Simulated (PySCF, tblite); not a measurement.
# CH14GeSi4: geometry, infrared bands and NMR shifts

Wanted: the infrared bands and NMR shifts of CH14GeSi4 (`[SiH3][CH2][GeH2][SiH2][SiH2][SiH3]`), by calculation.

Computed with tblite 0.8.0 and PySCF 2.14.0, with density-fitted response routines of our own, on a single molecule in the gas phase. Atoms count from 0, in the outputs and in this text.

## Step 1: The molecule as given

20 atoms, charge 0, multiplicity 1; geometry from: force field or distance geometry start.

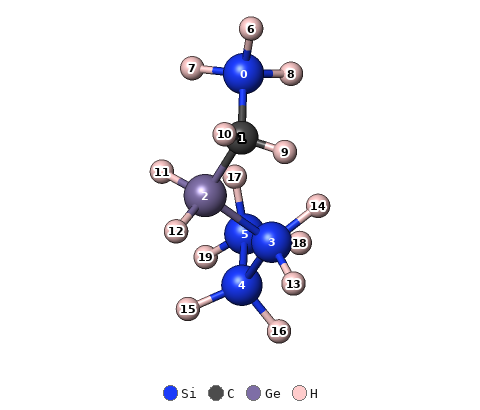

As it starts; silicon blue, carbon dark grey, germanium purple, hydrogen pink, atoms numbered.

## Step 2: Relaxing the molecule with GFN2-xTB

Job settings and geometry (Å):

```
{"job": {"kind": "relax", "xc": "GFN2-xTB", "basis": "xTB"}, "charge": 0, "multiplicity": 1}
Si    -2.789300     1.612800    -0.537900
C     -2.743700    -0.183500    -0.113400
Ge    -1.120900    -1.043700    -0.800800
Si     0.428900    -0.973600     0.884000
Si     2.518700    -1.082300     0.167200
Si     3.383700     0.924200    -0.280800
H     -4.199400     2.059700    -0.472900
H     -2.244200     1.778700    -1.886400
H     -2.043000     2.377400     0.473100
H     -2.675900    -0.267700     1.012600
H     -3.640500    -0.752300    -0.400300
H     -0.626200    -0.335000    -2.089400
H     -1.537900    -2.500900    -1.161000
H      0.183900    -2.155600     1.750700
H      0.194600     0.206300     1.753700
H      2.673400    -2.002000    -0.962200
H      3.325400    -1.648500     1.268100
H      2.405000     1.871800    -0.794900
H      3.989600     1.400400     0.996500
H      4.512900     0.724400    -1.218600
```

Run with:

```sh
OMP_NUM_THREADS=1 python probes_run.py task.json out
```

The driver reads the jobs from task.json and runs them one after another.

Log:

```text
step      E/eV     max force
  0    -491.62181    1.698
  1    -491.75519    0.671
  2    -491.79932    0.405
  3    -491.82794    0.454
  4    -491.88191    0.567
  5    -491.92979    0.594
  6    -491.96980    0.446
  7    -491.99160    0.327
  8    -492.00582    0.211
  9    -492.01580    0.251
 10    -492.02390    0.220
 11    -492.03085    0.250
 12    -492.03709    0.244
 13    -492.04276    0.190
 14    -492.04726    0.154
 15    -492.05046    0.125
 16    -492.05282    0.155
 17    -492.05495    0.144
 18    -492.05719    0.108
 19    -492.05978    0.151
 20    -492.06289    0.178
 21    -492.06624    0.146
 22    -492.06898    0.119
 23    -492.07073    0.111
 24    -492.07196    0.099
 25    -492.07341    0.107
 26    -492.07550    0.124
 27    -492.07800    0.134
 28    -492.08014    0.110
 29    -492.08156    0.071
 30    -492.08276    0.071
 31    -492.08416    0.078
 32    -492.08572    0.093
 33    -492.08717    0.092
 34    -492.08845    0.075
 35    -492.08979    0.104
 36    -492.09146    0.132
 37    -492.09343    0.133
 38    -492.09503    0.100
 39    -492.09587    0.056
 40    -492.09634    0.051
 41    -492.09687    0.055
 42    -492.09758    0.076
 43    -492.09837    0.069
 44    -492.09901    0.057
 45    -492.09949    0.055
 46    -492.10001    0.080
 47    -492.10079    0.105
 48    -492.10175    0.099
 49    -492.10252    0.076
 50    -492.10295    0.053
 51    -492.10331    0.043
 52    -492.10383    0.078
 53    -492.10448    0.097
 54    -492.10501    0.078
 55    -492.10532    0.042
 56    -492.10555    0.045
 57    -492.10589    0.059
 58    -492.10640    0.074
 59    -492.10695    0.072
 60    -492.10736    0.042
 61    -492.10766    0.039
 62    -492.10801    0.053
 63    -492.10858    0.094
 64    -492.10941    0.110
 65    -492.11026    0.077
 66    -492.11083    0.048
 67    -492.11123    0.054
 68    -492.11171    0.074
 69    -492.11244    0.095
 70    -492.11333    0.082
 71    -492.11403    0.046
 72    -492.11443    0.045
 73    -492.11471    0.046
 74    -492.11500    0.061
 75    -492.11535    0.062
 76    -492.11567    0.042
 77    -492.11584    0.029
 78    -492.11595    0.027
 79    -492.11621    0.039
 80    -492.11653    0.046
 81    -492.11686    0.046
 82    -492.11706    0.029
 83    -492.11716    0.022
 84    -492.11725    0.022
 85    -492.11738    0.028
 86    -492.11760    0.040
 87    -492.11788    0.039
 88    -492.11814    0.039
 89    -492.11832    0.027
 90    -492.11847    0.031
 91    -492.11870    0.044
 92    -492.11906    0.058
 93    -492.11953    0.057
 94    -492.11994    0.037
 95    -492.12016    0.031
 96    -492.12029    0.027
 97    -492.12042    0.033
 98    -492.12063    0.042
 99    -492.12088    0.039
100    -492.12108    0.035
101    -492.12119    0.018
102    -492.12124    0.017
103    -492.12129    0.018
104    -492.12136    0.034
105    -492.12146    0.041
106    -492.12156    0.030
107    -492.12162    0.015
108    -492.12165    0.013
109    -492.12168    0.016
110    -492.12175    0.027
111    -492.12187    0.035
112    -492.12208    0.046
113    -492.12231    0.040
114    -492.12244    0.020
115    -492.12249    0.016
116    -492.12253    0.017
117    -492.12262    0.021
118    -492.12279    0.034
119    -492.12302    0.035
120    -492.12320    0.021
121    -492.12327    0.017
122    -492.12331    0.016
123    -492.12337    0.019
124    -492.12345    0.019
125    -492.12354    0.016
126    -492.12360    0.012
127    -492.12363    0.011
128    -492.12365    0.011
129    -492.12368    0.011
130    -492.12372    0.014
131    -492.12379    0.022
132    -492.12387    0.027
133    -492.12398    0.027
134    -492.12411    0.032
135    -492.12426    0.031
136    -492.12442    0.028
137    -492.12460    0.036
138    -492.12484    0.043
139    -492.12518    0.048
140    -492.12559    0.054
141    -492.12596    0.040
142    -492.12618    0.058
143    -492.12644    0.038
144    -492.12664    0.032
145    -492.12717    0.041
146    -492.12759    0.042
147    -492.12815    0.058
148    -492.12855    0.053
149    -492.12891    0.048
150    -492.12908    0.048
151    -492.12946    0.031
152    -492.12968    0.025
153    -492.12992    0.038
154    -492.13014    0.042
155    -492.13043    0.044
156    -492.13073    0.039
157    -492.13096    0.024
158    -492.13110    0.031
159    -492.13123    0.039
160    -492.13140    0.042
161    -492.13166    0.043
162    -492.13190    0.034
163    -492.13209    0.043
164    -492.13228    0.056
165    -492.13247    0.051
166    -492.13269    0.044
167    -492.13290    0.049
168    -492.13318    0.044
169    -492.13343    0.042
170    -492.13365    0.035
171    -492.13384    0.033
172    -492.13409    0.042
173    -492.13443    0.056
174    -492.13476    0.065
175    -492.13511    0.055
176    -492.13536    0.042
177    -492.13560    0.040
178    -492.13578    0.045
179    -492.13606    0.045
180    -492.13638    0.036
181    -492.13657    0.040
182    -492.13680    0.057
183    -492.13713    0.070
184    -492.13759    0.071
185    -492.13802    0.058
186    -492.13835    0.040
187    -492.13856    0.037
188    -492.13880    0.039
189    -492.13905    0.030
190    -492.13929    0.028
191    -492.13942    0.022
192    -492.13956    0.028
193    -492.13968    0.029
194    -492.13981    0.036
195    -492.13995    0.031
196    -492.14014    0.038
197    -492.14039    0.044
198    -492.14064    0.039
199    -492.14082    0.027
200    -492.14098    0.027
201    -492.14113    0.040
202    -492.14134    0.049
203    -492.14161    0.050
204    -492.14195    0.040
205    -492.14229    0.045
206    -492.14260    0.045
207    -492.14293    0.039
208    -492.14333    0.049
209    -492.14382    0.051
210    -492.14434    0.047
211    -492.14484    0.051
212    -492.14530    0.050
213    -492.14573    0.062
214    -492.14565    0.078
215    -492.14649    0.042
216    -492.14684    0.042
217    -492.14726    0.034
218    -492.14747    0.033
219    -492.14767    0.028
220    -492.14781    0.021
221    -492.14798    0.029
222    -492.14815    0.037
223    -492.14834    0.030
224    -492.14852    0.020
225    -492.14870    0.023
226    -492.14887    0.041
227    -492.14910    0.051
228    -492.14932    0.043
229    -492.14949    0.025
230    -492.14961    0.027
231    -492.14973    0.026
232    -492.14989    0.039
233    -492.15014    0.055
234    -492.15048    0.064
235    -492.15090    0.062
236    -492.15142    0.062
237    -492.15209    0.077
238    -492.15300    0.090
239    -492.15408    0.086
240    -492.15155    0.193
241    -492.15559    0.084
242    -492.15616    0.064
243    -492.15741    0.093
244    -492.15791    0.069
245    -492.15847    0.055
246    -492.15912    0.044
247    -492.15995    0.074
248    -492.16058    0.047
249    -492.16118    0.040
250    -492.16193    0.051
251    -492.16229    0.046
252    -492.16281    0.053
253    -492.16336    0.064
254    -492.16398    0.061
255    -492.16454    0.061
256    -492.16496    0.047
257    -492.16529    0.030
258    -492.16546    0.028
259    -492.16557    0.025
260    -492.16565    0.022
261    -492.16572    0.021
262    -492.16576    0.016
263    -492.16580    0.015
264    -492.16583    0.013
265    -492.16586    0.010
266    -492.16588    0.013
267    -492.16590    0.011
268    -492.16591    0.007
```

Along the way: (not every step is listed)

```tsv
step	energy from step 0 (eV)	largest force (eV/Å)
0	0.0000	1.6984
1	-0.1334	0.6710
2	-0.1775	0.4050
3	-0.2061	0.4536
4	-0.2601	0.5673
5	-0.3080	0.5943
6	-0.3480	0.4458
7	-0.3698	0.3274
8	-0.3840	0.2115
33	-0.4654	0.0925
58	-0.4846	0.0740
83	-0.4954	0.0225
108	-0.4998	0.0132
133	-0.5022	0.0271
158	-0.5093	0.0314
183	-0.5153	0.0704
208	-0.5215	0.0494
233	-0.5283	0.0550
258	-0.5437	0.0276
263	-0.5440	0.0153
264	-0.5440	0.0135
265	-0.5441	0.0105
266	-0.5441	0.0135
267	-0.5441	0.0115
268	-0.5441	0.0073
```

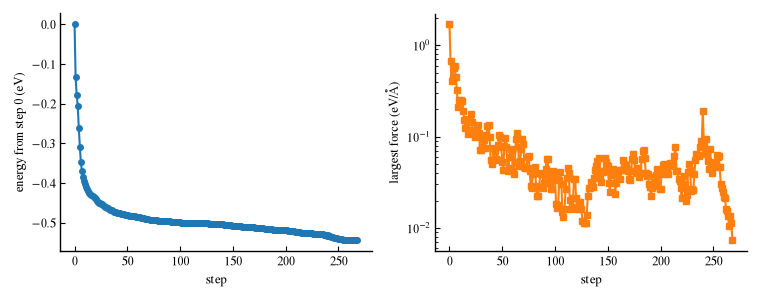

Energy and force, step by step.

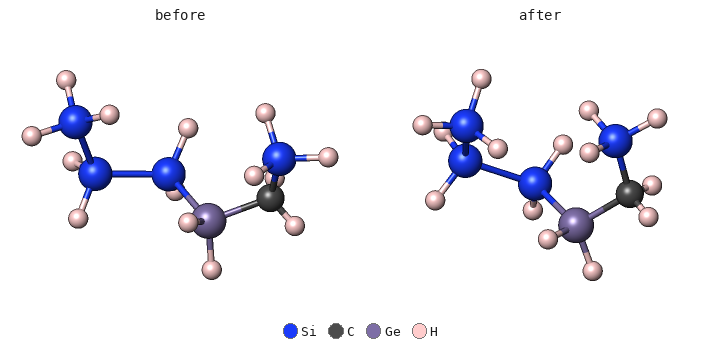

Before and after, at one scale.

Close pairs (by a distance rule), those that changed most:

```tsv
bond	before (Å)	after (Å)	change (Å)
Si3–Si4	2.212	2.325	+0.113
Si4–Si5	2.230	2.318	+0.088
Ge2–Si3	2.290	2.346	+0.055
Si0–C1	1.846	1.893	+0.047
C1–H9	1.131	1.091	-0.040
Ge2–H12	1.558	1.524	-0.034
Ge2–H11	1.552	1.520	-0.032
Si5–H18	1.492	1.465	-0.026
```

The end geometry stands in the next job.

## Step 3: Vibrational analysis with GFN2-xTB

Job settings and geometry (Å):

```
{"job": {"kind": "ir", "xc": "GFN2-xTB", "basis": "xTB"}, "charge": 0, "multiplicity": 1}
Si    -1.841983     1.762535    -0.362128
C     -2.581004     0.019617    -0.396361
Ge    -1.224561    -1.406620    -0.627399
Si     0.332714    -1.576008     1.118396
Si     2.462893    -0.902442     0.474138
Si     2.571786     1.150703    -0.596713
H     -2.902980     2.734901    -0.079745
H     -1.234939     2.070635    -1.658323
H     -0.813775     1.839922     0.684333
H     -3.119197    -0.165168     0.534280
H     -3.314918    -0.048338    -1.199408
H     -0.576323    -1.160656    -1.980087
H     -2.003938    -2.682972    -0.919535
H      0.270066    -2.942230     1.657170
H     -0.173544    -0.741675     2.219982
H      3.044166    -1.950005    -0.384591
H      3.344038    -0.918170     1.654230
H      1.463512     1.309122    -1.542142
H      2.486267     2.265174     0.351051
H      3.806570     1.352356    -1.359882
```

Log:

```text
mode    cm-1     km/mol
  1      16.4      0.00
  2      25.7      0.11
  3      55.5      0.31
  4      57.5      0.20
  5      74.9      0.13
  6      98.3      0.64
  7     120.4      2.47
  8     137.1      0.23
  9     153.2      0.73
 10     305.4     33.82
 11     312.0     19.61
 12     346.2     10.83
 13     354.7      8.32
 14     403.2     27.42
 15     440.2     12.05
 16     443.0      2.56
 17     472.7      2.82
 18     490.1     21.87
 19     495.8     10.94
 20     544.9    171.94
 21     557.3      9.37
 22     558.4    470.85
 23     576.0     57.94
 24     613.9    232.92
 25     653.3    359.24
 26     665.9     48.98
 27     739.5    191.86
 28     771.9     96.57
 29     779.5    250.37
 30     784.9    167.74
 31     789.0    424.86
 32     804.9    536.83
 33     815.4    103.15
 34     819.0    107.97
 35     826.6    242.88
 36     839.8    162.94
 37     888.2    193.61
 38     998.8      5.77
 39    1097.2     62.12
 40    1439.2      0.92
 41    1805.0    415.55
 42    1881.2    587.62
 43    2140.4     77.86
 44    2152.8    248.69
 45    2164.9    422.96
 46    2178.1    277.03
 47    2205.3    290.95
 48    2228.6    699.59
 49    2232.8    455.12
 50    2235.6    180.55
 51    2237.0     63.88
 52    2255.0    338.14
 53    2953.7     42.21
 54    2966.5     24.55
```

Which atoms move in the most intense modes:

```tsv
cm⁻¹	km/mol	atoms
558	470.9	H13 29 %, H11 24 %, H16 22 %
789	424.9	H7 41 %, H6 30 %
805	536.8	Si0 18 %, H6 16 %, H7 12 %, C1 11 %
1805	415.6	H12 69 %, H11 30 %
1881	587.6	H11 68 %, H12 30 %
2165	423.0	H14 79 %, H15 11 %
2229	699.6	H17 50 %, H19 23 %, H6 17 %
2233	455.1	H18 61 %, H19 21 %
```

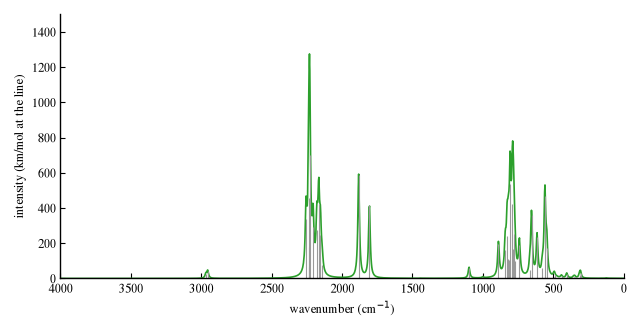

The infrared spectrum from these modes, unscaled. Lines are broadened to a width of 14 cm⁻¹ (Lorentzian).

## Step 4: NMR shieldings: PBE0/pcSseg-1

Settings changed since step 3:

```diff
@@ -1,2 +1,2 @@
-{"job": {"kind": "ir", "xc": "GFN2-xTB", "basis": "xTB"}, "charge": 0, "multiplicity": 1}
+{"job": {"kind": "nmr", "xc": "PBE0", "basis": "pcSseg-1"}, "charge": 0, "multiplicity": 1}
 Si    -1.841983     1.762535    -0.362128
```

With the program's defaults for keys left out, this is: GIAO PBE0/pcSseg-1 NMR shielding, non-relativistic, gas phase.

Log:

```text
coarse grid: 72856 points
cycle   1  E = -3280.3513334744  dE = -8.114e-01  |g| = 8.843e-01  |ddm| = 4.003e+00
cycle   2  E = -3280.3205653694  dE =  3.077e-02  |g| = 8.996e-01  |ddm| = 9.228e-01
cycle   3  E = -3280.4104730795  dE = -8.991e-02  |g| = 1.085e-01  |ddm| = 6.332e-01
cycle   4  E = -3280.4128761752  dE = -2.403e-03  |g| = 3.964e-02  |ddm| = 1.302e-01
cycle   5  E = -3280.4132576277  dE = -3.815e-04  |g| = 5.772e-03  |ddm| = 3.849e-02
cycle   6  E = -3280.4132642432  dE = -6.616e-06  |g| = 1.266e-03  |ddm| = 7.917e-03
final grid: 147160 points
cycle   7  E = -3280.4132395204  dE = -1.520e-07  |g| = 1.388e-03  |ddm| = 5.137e-03
cycle   8  E = -3280.4132394404  dE =  7.998e-08  |g| = 1.763e-03  |ddm| = 4.213e-03
cycle   9  E = -3280.4132400668  dE = -6.264e-07  |g| = 1.762e-04  |ddm| = 1.933e-03
cycle  10  E = -3280.4132400736  dE = -6.728e-09  |g| = 7.877e-06  |ddm| = 2.457e-04
cycle  11  E = -3280.4132400736  dE = -1.364e-11  |g| = 4.036e-06  |ddm| = 1.857e-05
converged SCF energy = -3280.4132400736

GIAO shielding tensors (ppm)
atom      isotropic    diamagn.    paramagn.     s11        s22        s33       span
  0 Si     418.832     880.456    -461.624    392.268    402.451    461.778     69.510
  1 C      198.253     256.093     -57.840    186.215    199.649    208.896     22.681
  2 Ge    1581.318    2759.223   -1177.905   1503.260   1536.069   1704.625    201.365
  3 Si     469.529     881.383    -411.853    456.206    463.740    488.642     32.436
  4 Si     476.921     880.518    -403.597    467.354    477.047    486.363     19.009
  5 Si     465.259     880.486    -415.227    453.855    465.976    475.946     22.091
  6 H       27.489      29.143      -1.653     23.407     24.867     34.194     10.788
  7 H       27.765      30.407      -2.643     24.528     26.392     32.374      7.847
  8 H       27.952      31.513      -3.560     24.081     28.236     31.539      7.458
  9 H       31.828      31.356       0.471     26.094     29.039     40.350     14.256
 10 H       31.608      29.810       1.798     25.196     28.369     41.259     16.063
 11 H       27.991      31.829      -3.838     22.223     23.328     38.422     16.198
 12 H       27.488      30.355      -2.867     20.040     22.349     40.074     20.033
 13 H       28.030      29.320      -1.290     23.366     25.647     35.076     11.710
 14 H       28.239      30.163      -1.923     24.500     26.787     33.431      8.931
 15 H       28.265      29.156      -0.891     24.482     25.875     34.437      9.955
 16 H       28.133      28.651      -0.518     23.944     25.439     35.016     11.072
 17 H       28.097      30.987      -2.890     23.651     27.870     32.769      9.118
 18 H       28.201      29.563      -1.362     24.926     26.089     33.589      8.663
 19 H       28.092      28.725      -0.633     24.337     25.224     34.713     10.376
```

Run time: 83 s. Hardware: 1 thread of Arm Neoverse N1, shared host; peak memory 0.96 GiB.

The references, computed at this level on geometries of the same kind, shield at (ppm): 1H TMS 31.72, 13C TMS 186.9, 29Si TMS 349.2, 73Ge GeMe4 1331. Their shielding less the atom's gives the shift. The references are single molecules in the gas phase. Atoms listed in one row are averaged.

```tsv
atoms	environment	σ (ppm)	δ (ppm)
C1	sp3 CH2 bonded to Ge and Si	198.3	-11.3
H6, H7, H8	hydrogen on a silicon bonded to C	27.74	3.98
H11, H12	hydrogen on a germanium bonded to C, Si	27.74	3.98
H17, H18, H19	hydrogen on a silicon bonded to Si	28.13	3.59
H13, H14	hydrogen on a silicon bonded to Ge, Si	28.13	3.58
H15, H16	hydrogen on a silicon bonded to 2 Si	28.20	3.52
H9, H10	hydrogen on an sp3 CH2 bonded to Ge and Si	31.72	0.00
Si0	silicon bonded to C, 3 H	418.8	-69.7
Si5	silicon bonded to Si, 3 H	465.3	-116.1
Si3	silicon bonded to Ge, Si, 2 H	469.5	-120.4
Si4	silicon bonded to 2 Si, 2 H	476.9	-127.8
Ge2	germanium bonded to C, Si, 2 H	1581	-250
```

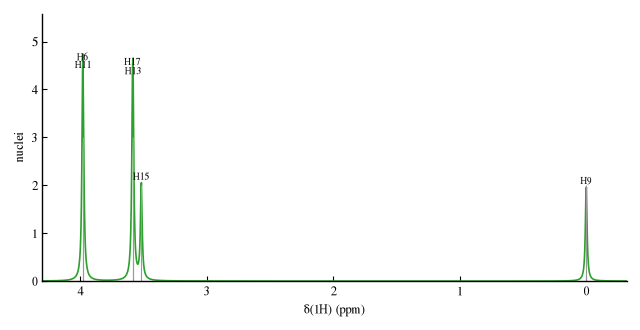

1H lines at the computed shifts, without couplings. Lines are broadened to a width of 0.02 ppm (Lorentzian).

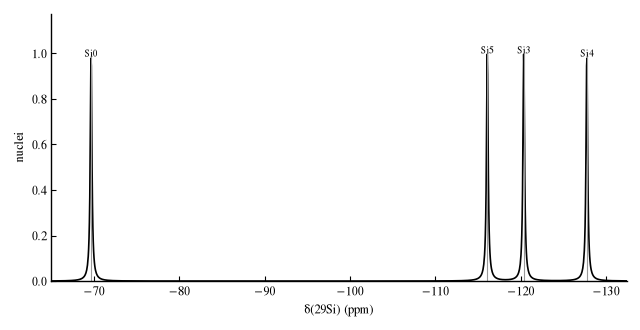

29Si lines at the computed shifts, without couplings. Lines are broadened to a width of 0.23 ppm (Lorentzian).

The run also stored atomic charges by several schemes (e):

```tsv
atoms	Mulliken	IAO	Hirshfeld	ESP fit
Si0	0.50	0.60	0.30	0.41
C1	-0.77	-0.77	-0.24	-0.42
Ge2	-0.02	0.35	0.23	0.25
Si3	0.19	0.16	0.15	0.10
Si4	0.00	0.15	0.15	0.11
Si5	0.20	0.30	0.22	0.21
```

ESP fit charges:

Si0 0.41; C1 -0.42; Ge2 0.25; Si3 0.10; Si4 0.11; Si5 0.21; H6 -0.12; H7 -0.10; H8 -0.11; H9 0.12; H10 0.13; H11 -0.09; H12 -0.09; H13 -0.05; H14 -0.05; H15 -0.06; H16 -0.05; H17 -0.07; H18 -0.07; H19 -0.06

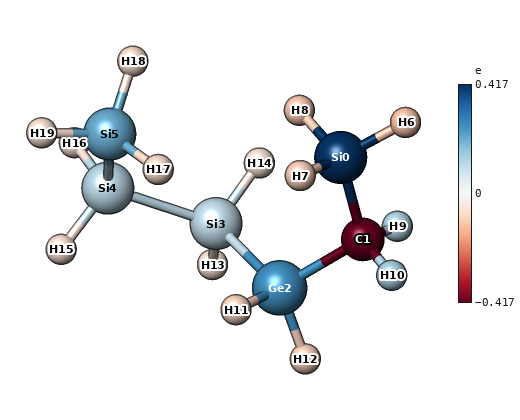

ESP fit charges, as colours on the atoms.

Mayer bond orders: Si0–C1 0.91, C1–Ge2 0.95, Ge2–Si3 0.88, Si3–Si4 0.89, Si4–Si5 0.90.

## Step 5: What came out

| quantity | value |
| --- | --- |
| strongest single infrared mode (GFN2-xTB) | 2229 cm⁻¹, 700 km/mol |
| zero-point energy (GFN2-xTB) | 75.8 kcal/mol |
| 13C shifts against TMS (PBE0/pcSseg-1) | -11.3 ppm |
| 1H shifts against TMS (PBE0/pcSseg-1, means over atoms taken as alike) | 3.98, 3.98, 3.59, 3.58, 3.52, 0.00 ppm |
| 29Si shifts against TMS (PBE0/pcSseg-1) | -69.7, -116.1, -120.4, -127.8 ppm |
| 73Ge shifts against GeMe4 (PBE0/pcSseg-1) | -250 ppm |

In words: Relaxing lowered the energy by 0.544 eV in 268 steps; the close pair that moved most is Si3–Si4, from 2.212 to 2.325 Å. No mode is imaginary among the 54: a minimum at this level. The strongest single mode, at 2229 cm⁻¹, is spread over several atoms, H17, H19, H6 among them. GFN2-xTB is a fitted tight-binding method: band positions and strengths are rough. Its intensities can rank the bands wrongly. At PBE0/pcSseg-1: The widest tensor belongs to Ge2: span 201 ppm, with a paramagnetic part of -1178 ppm. Spin-orbit coupling is left out, which matters for shieldings and couplings at and beside the heavy atoms.
